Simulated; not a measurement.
**Run report: AlN2H7SO, molecular dynamics (part 1 of 5)**

- system: AlN2H7SO
- method: RKS PBE/def2-SVP

It belongs to a series of runs on one base structure; here: dynamics from the highest image of the converged band. Figures and captions count atoms from 1; the log counts them from 0 in places.

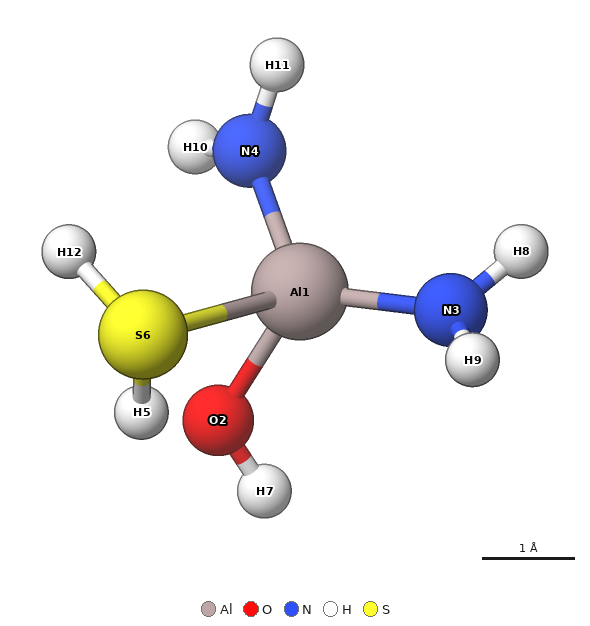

Figure 1. The structure as given in the input (ball-and-stick view, seen at a tilt; atoms are numbered from 1 in the order of the input). Sticks mark near contacts.

**Key numbers**

```json
{"quantity": "outcome", "value": "finished"}
{"quantity": "mean temperature over the second half", "value": "58 K"}
{"quantity": "trajectory", "value": "200 steps, 100 fs"}
{"quantity": "ensemble", "value": "nve"}
{"quantity": "temperature in the input", "value": "100.0 K"}
{"quantity": "time step", "value": "0.5 fs"}
{"quantity": "potential energy (last step)", "value": "−22553.1134 eV"}
{"quantity": "mean-field energy (last step)", "value": "−22553.1134 eV"}
{"quantity": "largest force (length of the vector) (last step)", "value": "1.577 eV/Å"}
{"quantity": "hardware", "value": "2 threads of Intel Xeon @ 2.90GHz (Ice Lake), 16 GiB of memory available, shared host"}
{"quantity": "wall time", "value": "5.8 min (CPU time 11 min)"}
{"quantity": "peak memory", "value": "0.17 GiB"}
```

**Notes**

So short a trajectory is not equilibrated.

**Input file**
```yaml
crystal:
  periodic: [false, false, false]
  atoms:
    - { symbol: Al, position_ang: [0.144196, 0.266185, 0.183104] }
    - { symbol: O, position_ang: [-0.893189, 1.259264, -0.872945] }
    - { symbol: "N", position_ang: [1.930915, 0.434377, 0.122616] }
    - { symbol: "N", position_ang: [-0.718766, -0.278659, 1.655541] }
    - { symbol: H, position_ang: [-0.968136, -0.2281, -1.845889] }
    - { symbol: S, position_ang: [-0.487115, -1.547144, -1.735289] }
    - { symbol: H, position_ang: [-0.551301, 2.108605, -1.199237] }
    - { symbol: H, position_ang: [2.507856, 0.479047, 0.966206] }
    - { symbol: H, position_ang: [2.522605, 0.21983, -0.682402] }
    - { symbol: H, position_ang: [-1.615671, 0.108843, 1.9556] }
    - { symbol: H, position_ang: [-0.35989, -0.923419, 2.361031] }
    - { symbol: H, position_ang: [-1.511405, -1.89883, -0.908438] }
basis:
  gaussian: { orbitals: def2-SVP }
hamiltonian:
  xc: pbe
md:
  timestep: 0.5
  n_steps: 200
  ensemble: nve
  temperature: 100.0
  initial_velocities: maxwell_boltzmann
  seed: 9737
```

Command:
```bash
dft run input.yaml --threads 2 --pin off --max-ram 3072MiB --backend cpu --events-out ev --progress --plain --runs-dir out
```

**What the program printed**
```
Engine: dft, x86_64-unknown-linux-gnu
Functional definition: PBE
  parameter kappa = 0.804
  parameter beta = 0.06672455060314922
  exchange = pbe_x(kappa = kappa, mu = beta*pi^2/3)
  correlation = pbe_c(beta = beta)
1291 factors; their error is unknown
mean field evaluation 1: about -22531.3966 eV, gradient 1.1e2 eV
mean field evaluation 2: about -22389.3591 eV, gradient 2.3e2 eV
mean field evaluation 4: about -22552.0712 eV, gradient 2.0e1 eV
mean field evaluation 8: about -22553.2036 eV, gradient 1.1e-1 eV
mean field evaluation 16: about -22553.1403 eV, gradient 2.4e-3 eV
mean field -22553.14034498 eV, -828.8126206106 hartree, gradient 5.4e-5 eV, S^2 0.000000; 0 other end points of the search recorded, 0 dependent functions left out
the calculation of the forces begins
reference -22553.14038667 eV, -828.8126221424 hartree; 29, 29 occupied and 84, 84 virtual orbitals, 1291 factors
md step     0: t =     0.00 fs  T =   100.0 K  F+E_penalty+E_count = -22553.14034498 eV  E_kin = 0.129260 eV  conserved = -22553.01108498 eV  (29 SCF iters)
these checks for a lower state are left out or cut short: starts, cluster_reference, orbital_swaps, neighbouring_geometries, increment
1291 factors; their error is unknown
mean field -22553.13661646 eV, -828.8124835900 hartree, gradient 2.4e-5 eV, S^2 0.000000; 0 other end points of the search recorded, 0 dependent functions left out
the calculation of the forces begins
reference -22553.13665815 eV, -828.8124851221 hartree; 29, 29 occupied and 84, 84 virtual orbitals, 1291 factors
md step     1: t =     0.50 fs  T =    97.2 K  F+E_penalty+E_count = -22553.13661646 eV  E_kin = 0.125631 eV  conserved = -22553.01098523 eV  (31 SCF iters)
[... from here on the SCF iterations and repeated set-up lines of each step are left out, up to the last step ...]
md step     2: t =     1.00 fs  T =    89.8 K  F+E_penalty+E_count = -22553.12679867 eV  E_kin = 0.116049 eV  conserved = -22553.01074932 eV  (31 SCF iters)
md step     3: t =     1.50 fs  T =    80.5 K  F+E_penalty+E_count = -22553.11453823 eV  E_kin = 0.104062 eV  conserved = -22553.01047586 eV  (31 SCF iters)
md step     4: t =     2.00 fs  T =    72.6 K  F+E_penalty+E_count = -22553.10409426 eV  E_kin = 0.093823 eV  conserved = -22553.01027109 eV  (31 SCF iters)
md step     5: t =     2.50 fs  T =    68.4 K  F+E_penalty+E_count = -22553.09866984 eV  E_kin = 0.088460 eV  conserved = -22553.01020986 eV  (31 SCF iters)
md step     6: t =     3.00 fs  T =    68.8 K  F+E_penalty+E_count = -22553.09923166 eV  E_kin = 0.088922 eV  conserved = -22553.01030919 eV  (31 SCF iters)
md step     7: t =     3.50 fs  T =    72.5 K  F+E_penalty+E_count = -22553.10423810 eV  E_kin = 0.093714 eV  conserved = -22553.01052429 eV  (31 SCF iters)
md step     8: t =     4.00 fs  T =    77.0 K  F+E_penalty+E_count = -22553.11034033 eV  E_kin = 0.099573 eV  conserved = -22553.01076780 eV  (31 SCF iters)
md step     9: t =     4.50 fs  T =    79.5 K  F+E_penalty+E_count = -22553.11375663 eV  E_kin = 0.102814 eV  conserved = -22553.01094222 eV  (31 SCF iters)
md step    10: t =     5.00 fs  T =    78.0 K  F+E_penalty+E_count = -22553.11181081 eV  E_kin = 0.100838 eV  conserved = -22553.01097272 eV  (30 SCF iters)
md step    11: t =     5.50 fs  T =    72.1 K  F+E_penalty+E_count = -22553.10409709 eV  E_kin = 0.093260 eV  conserved = -22553.01083702 eV  (30 SCF iters)
md step    12: t =     6.00 fs  T =    63.6 K  F+E_penalty+E_count = -22553.09279778 eV  E_kin = 0.082213 eV  conserved = -22553.01058488 eV  (30 SCF iters)
md step    13: t =     6.50 fs  T =    55.3 K  F+E_penalty+E_count = -22553.08186928 eV  E_kin = 0.071538 eV  conserved = -22553.01033103 eV  (30 SCF iters)
md step    14: t =     7.00 fs  T =    50.3 K  F+E_penalty+E_count = -22553.07525009 eV  E_kin = 0.065045 eV  conserved = -22553.01020509 eV  (30 SCF iters)
md step    15: t =     7.50 fs  T =    50.0 K  F+E_penalty+E_count = -22553.07488040 eV  E_kin = 0.064605 eV  conserved = -22553.01027588 eV  (30 SCF iters)
md step    16: t =     8.00 fs  T =    53.5 K  F+E_penalty+E_count = -22553.07966480 eV  E_kin = 0.069160 eV  conserved = -22553.01050498 eV  (30 SCF iters)
md step    17: t =     8.50 fs  T =    58.2 K  F+E_penalty+E_count = -22553.08605611 eV  E_kin = 0.075285 eV  conserved = -22553.01077086 eV  (30 SCF iters)
md step    18: t =     9.00 fs  T =    61.1 K  F+E_penalty+E_count = -22553.08990514 eV  E_kin = 0.078962 eV  conserved = -22553.01094302 eV  (30 SCF iters)
md step    19: t =     9.50 fs  T =    60.0 K  F+E_penalty+E_count = -22553.08847793 eV  E_kin = 0.077530 eV  conserved = -22553.01094778 eV  (31 SCF iters)
md step    20: t =    10.00 fs  T =    54.8 K  F+E_penalty+E_count = -22553.08162800 eV  E_kin = 0.070837 eV  conserved = -22553.01079144 eV  (30 SCF iters)
md step    21: t =    10.50 fs  T =    47.3 K  F+E_penalty+E_count = -22553.07173230 eV  E_kin = 0.061187 eV  conserved = -22553.01054537 eV  (31 SCF iters)
md step    22: t =    11.00 fs  T =    40.4 K  F+E_penalty+E_count = -22553.06259245 eV  E_kin = 0.052280 eV  conserved = -22553.01031255 eV  (30 SCF iters)
md step    23: t =    11.50 fs  T =    36.9 K  F+E_penalty+E_count = -22553.05782677 eV  E_kin = 0.047640 eV  conserved = -22553.01018699 eV  (30 SCF iters)
md step    24: t =    12.00 fs  T =    38.0 K  F+E_penalty+E_count = -22553.05939018 eV  E_kin = 0.049171 eV  conserved = -22553.01021917 eV  (24 SCF iters)
md step    25: t =    12.50 fs  T =    43.6 K  F+E_penalty+E_count = -22553.06678083 eV  E_kin = 0.056384 eV  conserved = -22553.01039676 eV  (31 SCF iters)
md step    26: t =    13.00 fs  T =    51.5 K  F+E_penalty+E_count = -22553.07722847 eV  E_kin = 0.066577 eV  conserved = -22553.01065161 eV  (30 SCF iters)
md step    27: t =    13.50 fs  T =    58.7 K  F+E_penalty+E_count = -22553.08676698 eV  E_kin = 0.075881 eV  conserved = -22553.01088567 eV  (30 SCF iters)
md step    28: t =    14.00 fs  T =    62.5 K  F+E_penalty+E_count = -22553.09177859 eV  E_kin = 0.080773 eV  conserved = -22553.01100559 eV  (30 SCF iters)
md step    29: t =    14.50 fs  T =    61.5 K  F+E_penalty+E_count = -22553.09046029 eV  E_kin = 0.079505 eV  conserved = -22553.01095542 eV  (30 SCF iters)
md step    30: t =    15.00 fs  T =    56.4 K  F+E_penalty+E_count = -22553.08368024 eV  E_kin = 0.072936 eV  conserved = -22553.01074407 eV  (30 SCF iters)
md step    31: t =    15.50 fs  T =    49.8 K  F+E_penalty+E_count = -22553.07479708 eV  E_kin = 0.064340 eV  conserved = -22553.01045693 eV  (30 SCF iters)
md step    32: t =    16.00 fs  T =    44.9 K  F+E_penalty+E_count = -22553.06830053 eV  E_kin = 0.058071 eV  conserved = -22553.01022993 eV  (31 SCF iters)
md step    33: t =    16.50 fs  T =    44.5 K  F+E_penalty+E_count = -22553.06770875 eV  E_kin = 0.057527 eV  conserved = -22553.01018151 eV  (31 SCF iters)
md step    34: t =    17.00 fs  T =    49.1 K  F+E_penalty+E_count = -22553.07377073 eV  E_kin = 0.063432 eV  conserved = -22553.01033829 eV  (30 SCF iters)
md step    35: t =    17.50 fs  T =    56.8 K  F+E_penalty+E_count = -22553.08406879 eV  E_kin = 0.073453 eV  conserved = -22553.01061580 eV  (30 SCF iters)
md step    36: t =    18.00 fs  T =    64.5 K  F+E_penalty+E_count = -22553.09429885 eV  E_kin = 0.083426 eV  conserved = -22553.01087266 eV  (30 SCF iters)
md step    37: t =    18.50 fs  T =    69.2 K  F+E_penalty+E_count = -22553.10043305 eV  E_kin = 0.089441 eV  conserved = -22553.01099183 eV  (30 SCF iters)
md step    38: t =    19.00 fs  T =    69.3 K  F+E_penalty+E_count = -22553.10054352 eV  E_kin = 0.089611 eV  conserved = -22553.01093264 eV  (31 SCF iters)
md step    39: t =    19.50 fs  T =    65.6 K  F+E_penalty+E_count = -22553.09547244 eV  E_kin = 0.084738 eV  conserved = -22553.01073475 eV  (30 SCF iters)
md step    40: t =    20.00 fs  T =    60.2 K  F+E_penalty+E_count = -22553.08824412 eV  E_kin = 0.077753 eV  conserved = -22553.01049074 eV  (31 SCF iters)
md step    41: t =    20.50 fs  T =    56.0 K  F+E_penalty+E_count = -22553.08262976 eV  E_kin = 0.072325 eV  conserved = -22553.01030525 eV  (30 SCF iters)
md step    42: t =    21.00 fs  T =    55.1 K  F+E_penalty+E_count = -22553.08150884 eV  E_kin = 0.071255 eV  conserved = -22553.01025398 eV  (31 SCF iters)
md step    43: t =    21.50 fs  T =    58.3 K  F+E_penalty+E_count = -22553.08567817 eV  E_kin = 0.075323 eV  conserved = -22553.01035535 eV  (31 SCF iters)
md step    44: t =    22.00 fs  T =    64.2 K  F+E_penalty+E_count = -22553.09355411 eV  E_kin = 0.082988 eV  conserved = -22553.01056656 eV  (31 SCF iters)
md step    45: t =    22.50 fs  T =    70.4 K  F+E_penalty+E_count = -22553.10183731 eV  E_kin = 0.091034 eV  conserved = -22553.01080339 eV  (31 SCF iters)
md step    46: t =    23.00 fs  T =    74.2 K  F+E_penalty+E_count = -22553.10683743 eV  E_kin = 0.095866 eV  conserved = -22553.01097182 eV  (31 SCF iters)
md step    47: t =    23.50 fs  T =    73.5 K  F+E_penalty+E_count = -22553.10595784 eV  E_kin = 0.094958 eV  conserved = -22553.01099959 eV  (30 SCF iters)
md step    48: t =    24.00 fs  T =    68.1 K  F+E_penalty+E_count = -22553.09882719 eV  E_kin = 0.087964 eV  conserved = -22553.01086322 eV  (30 SCF iters)
md step    49: t =    24.50 fs  T =    59.6 K  F+E_penalty+E_count = -22553.08763845 eV  E_kin = 0.077031 eV  conserved = -22553.01060732 eV  (31 SCF iters)
md step    50: t =    25.00 fs  T =    51.1 K  F+E_penalty+E_count = -22553.07641483 eV  E_kin = 0.066074 eV  conserved = -22553.01034058 eV  (31 SCF iters)
md step    51: t =    25.50 fs  T =    45.7 K  F+E_penalty+E_count = -22553.06930589 eV  E_kin = 0.059114 eV  conserved = -22553.01019184 eV  (30 SCF iters)
md step    52: t =    26.00 fs  T =    45.2 K  F+E_penalty+E_count = -22553.06861266 eV  E_kin = 0.058375 eV  conserved = -22553.01023792 eV  (30 SCF iters)
md step    53: t =    26.50 fs  T =    48.9 K  F+E_penalty+E_count = -22553.07362679 eV  E_kin = 0.063174 eV  conserved = -22553.01045300 eV  (30 SCF iters)
md step    54: t =    27.00 fs  T =    54.4 K  F+E_penalty+E_count = -22553.08102434 eV  E_kin = 0.070300 eV  conserved = -22553.01072401 eV  (30 SCF iters)
md step    55: t =    27.50 fs  T =    58.5 K  F+E_penalty+E_count = -22553.08658641 eV  E_kin = 0.075667 eV  conserved = -22553.01091949 eV  (30 SCF iters)
md step    56: t =    28.00 fs  T =    59.0 K  F+E_penalty+E_count = -22553.08722565 eV  E_kin = 0.076268 eV  conserved = -22553.01095765 eV  (29 SCF iters)
md step    57: t =    28.50 fs  T =    55.3 K  F+E_penalty+E_count = -22553.08227957 eV  E_kin = 0.071445 eV  conserved = -22553.01083483 eV  (30 SCF iters)
md step    58: t =    29.00 fs  T =    48.7 K  F+E_penalty+E_count = -22553.07360189 eV  E_kin = 0.062988 eV  conserved = -22553.01061431 eV  (30 SCF iters)
md step    59: t =    29.50 fs  T =    41.9 K  F+E_penalty+E_count = -22553.06459487 eV  E_kin = 0.054202 eV  conserved = -22553.01039328 eV  (30 SCF iters)
md step    60: t =    30.00 fs  T =    37.5 K  F+E_penalty+E_count = -22553.05869397 eV  E_kin = 0.048431 eV  conserved = -22553.01026252 eV  (30 SCF iters)
md step    61: t =    30.50 fs  T =    36.9 K  F+E_penalty+E_count = -22553.05794243 eV  E_kin = 0.047671 eV  conserved = -22553.01027145 eV  (31 SCF iters)
md step    62: t =    31.00 fs  T =    40.1 K  F+E_penalty+E_count = -22553.06220802 eV  E_kin = 0.051796 eV  conserved = -22553.01041156 eV  (30 SCF iters)
md step    63: t =    31.50 fs  T =    45.4 K  F+E_penalty+E_count = -22553.06930628 eV  E_kin = 0.058682 eV  conserved = -22553.01062400 eV  (30 SCF iters)
md step    64: t =    32.00 fs  T =    50.4 K  F+E_penalty+E_count = -22553.07591979 eV  E_kin = 0.065095 eV  conserved = -22553.01082487 eV  (30 SCF iters)
md step    65: t =    32.50 fs  T =    52.6 K  F+E_penalty+E_count = -22553.07892793 eV  E_kin = 0.067995 eV  conserved = -22553.01093331 eV  (30 SCF iters)
md step    66: t =    33.00 fs  T =    50.9 K  F+E_penalty+E_count = -22553.07668426 eV  E_kin = 0.065786 eV  conserved = -22553.01089797 eV  (30 SCF iters)
md step    67: t =    33.50 fs  T =    45.7 K  F+E_penalty+E_count = -22553.06980992 eV  E_kin = 0.059090 eV  conserved = -22553.01071985 eV  (30 SCF iters)
md step    68: t =    34.00 fs  T =    39.2 K  F+E_penalty+E_count = -22553.06114167 eV  E_kin = 0.050676 eV  conserved = -22553.01046554 eV  (30 SCF iters)
md step    69: t =    34.50 fs  T =    34.4 K  F+E_penalty+E_count = -22553.05465854 eV  E_kin = 0.044406 eV  conserved = -22553.01025238 eV  (29 SCF iters)
md step    70: t =    35.00 fs  T =    33.6 K  F+E_penalty+E_count = -22553.05365866 eV  E_kin = 0.043465 eV  conserved = -22553.01019377 eV  (29 SCF iters)
md step    71: t =    35.50 fs  T =    37.7 K  F+E_penalty+E_count = -22553.05903503 eV  E_kin = 0.048706 eV  conserved = -22553.01032946 eV  (29 SCF iters)
md step    72: t =    36.00 fs  T =    44.9 K  F+E_penalty+E_count = -22553.06868405 eV  E_kin = 0.058089 eV  conserved = -22553.01059511 eV  (29 SCF iters)
md step    73: t =    36.50 fs  T =    52.3 K  F+E_penalty+E_count = -22553.07848780 eV  E_kin = 0.067628 eV  conserved = -22553.01085981 eV  (30 SCF iters)
md step    74: t =    37.00 fs  T =    56.7 K  F+E_penalty+E_count = -22553.08431322 eV  E_kin = 0.073312 eV  conserved = -22553.01100161 eV  (30 SCF iters)
md step    75: t =    37.50 fs  T =    56.4 K  F+E_penalty+E_count = -22553.08390117 eV  E_kin = 0.072935 eV  conserved = -22553.01096598 eV  (30 SCF iters)
md step    76: t =    38.00 fs  T =    51.8 K  F+E_penalty+E_count = -22553.07773924 eV  E_kin = 0.066959 eV  conserved = -22553.01078054 eV  (31 SCF iters)
md step    77: t =    38.50 fs  T =    45.0 K  F+E_penalty+E_count = -22553.06866246 eV  E_kin = 0.058130 eV  conserved = -22553.01053198 eV  (30 SCF iters)
md step    78: t =    39.00 fs  T =    38.8 K  F+E_penalty+E_count = -22553.06051485 eV  E_kin = 0.050190 eV  conserved = -22553.01032503 eV  (31 SCF iters)
md step    79: t =    39.50 fs  T =    35.8 K  F+E_penalty+E_count = -22553.05651852 eV  E_kin = 0.046280 eV  conserved = -22553.01023828 eV  (32 SCF iters)
md step    80: t =    40.00 fs  T =    36.9 K  F+E_penalty+E_count = -22553.05803672 eV  E_kin = 0.047741 eV  conserved = -22553.01029585 eV  (32 SCF iters)
md step    81: t =    40.50 fs  T =    41.6 K  F+E_penalty+E_count = -22553.06418047 eV  E_kin = 0.053716 eV  conserved = -22553.01046477 eV  (31 SCF iters)
md step    82: t =    41.00 fs  T =    47.7 K  F+E_penalty+E_count = -22553.07231243 eV  E_kin = 0.061638 eV  conserved = -22553.01067457 eV  (30 SCF iters)
md step    83: t =    41.50 fs  T =    52.8 K  F+E_penalty+E_count = -22553.07915637 eV  E_kin = 0.068312 eV  conserved = -22553.01084416 eV  (31 SCF iters)
md step    84: t =    42.00 fs  T =    55.1 K  F+E_penalty+E_count = -22553.08208387 eV  E_kin = 0.071177 eV  conserved = -22553.01090668 eV  (30 SCF iters)
md step    85: t =    42.50 fs  T =    53.6 K  F+E_penalty+E_count = -22553.08016896 eV  E_kin = 0.069338 eV  conserved = -22553.01083124 eV  (30 SCF iters)
md step    86: t =    43.00 fs  T =    49.5 K  F+E_penalty+E_count = -22553.07464987 eV  E_kin = 0.064008 eV  conserved = -22553.01064231 eV  (30 SCF iters)
md step    87: t =    43.50 fs  T =    44.9 K  F+E_penalty+E_count = -22553.06850849 eV  E_kin = 0.058085 eV  conserved = -22553.01042384 eV  (30 SCF iters)
md step    88: t =    44.00 fs  T =    42.4 K  F+E_penalty+E_count = -22553.06514336 eV  E_kin = 0.054854 eV  conserved = -22553.01028899 eV  (30 SCF iters)
md step    89: t =    44.50 fs  T =    43.6 K  F+E_penalty+E_count = -22553.06663249 eV  E_kin = 0.056315 eV  conserved = -22553.01031747 eV  (31 SCF iters)
md step    90: t =    45.00 fs  T =    48.0 K  F+E_penalty+E_count = -22553.07253337 eV  E_kin = 0.062032 eV  conserved = -22553.01050094 eV  (31 SCF iters)
md step    91: t =    45.50 fs  T =    53.6 K  F+E_penalty+E_count = -22553.08001848 eV  E_kin = 0.069275 eV  conserved = -22553.01074395 eV  (31 SCF iters)
md step    92: t =    46.00 fs  T =    57.6 K  F+E_penalty+E_count = -22553.08532696 eV  E_kin = 0.074405 eV  conserved = -22553.01092197 eV  (30 SCF iters)
md step    93: t =    46.50 fs  T =    57.8 K  F+E_penalty+E_count = -22553.08567261 eV  E_kin = 0.074722 eV  conserved = -22553.01095055 eV  (30 SCF iters)
md step    94: t =    47.00 fs  T =    54.0 K  F+E_penalty+E_count = -22553.08056150 eV  E_kin = 0.069740 eV  conserved = -22553.01082187 eV  (30 SCF iters)
md step    95: t =    47.50 fs  T =    47.5 K  F+E_penalty+E_count = -22553.07194132 eV  E_kin = 0.061343 eV  conserved = -22553.01059818 eV  (30 SCF iters)
md step    96: t =    48.00 fs  T =    40.9 K  F+E_penalty+E_count = -22553.06325683 eV  E_kin = 0.052880 eV  conserved = -22553.01037678 eV  (30 SCF iters)
md step    97: t =    48.50 fs  T =    36.9 K  F+E_penalty+E_count = -22553.05794413 eV  E_kin = 0.047698 eV  conserved = -22553.01024573 eV  (30 SCF iters)
md step    98: t =    49.00 fs  T =    37.0 K  F+E_penalty+E_count = -22553.05805145 eV  E_kin = 0.047802 eV  conserved = -22553.01024944 eV  (30 SCF iters)
md step    99: t =    49.50 fs  T =    41.1 K  F+E_penalty+E_count = -22553.06352862 eV  E_kin = 0.053151 eV  conserved = -22553.01037750 eV  (30 SCF iters)
md step   100: t =    50.00 fs  T =    47.8 K  F+E_penalty+E_count = -22553.07237230 eV  E_kin = 0.061795 eV  conserved = -22553.01057713 eV  (30 SCF iters)
md step   101: t =    50.50 fs  T =    54.7 K  F+E_penalty+E_count = -22553.08145093 eV  E_kin = 0.070675 eV  conserved = -22553.01077590 eV  (30 SCF iters)
md step   102: t =    51.00 fs  T =    59.4 K  F+E_penalty+E_count = -22553.08765459 eV  E_kin = 0.076751 eV  conserved = -22553.01090361 eV  (30 SCF iters)
md step   103: t =    51.50 fs  T =    60.4 K  F+E_penalty+E_count = -22553.08901668 eV  E_kin = 0.078107 eV  conserved = -22553.01090982 eV  (30 SCF iters)
md step   104: t =    52.00 fs  T =    57.8 K  F+E_penalty+E_count = -22553.08550150 eV  E_kin = 0.074719 eV  conserved = -22553.01078295 eV  (30 SCF iters)
```
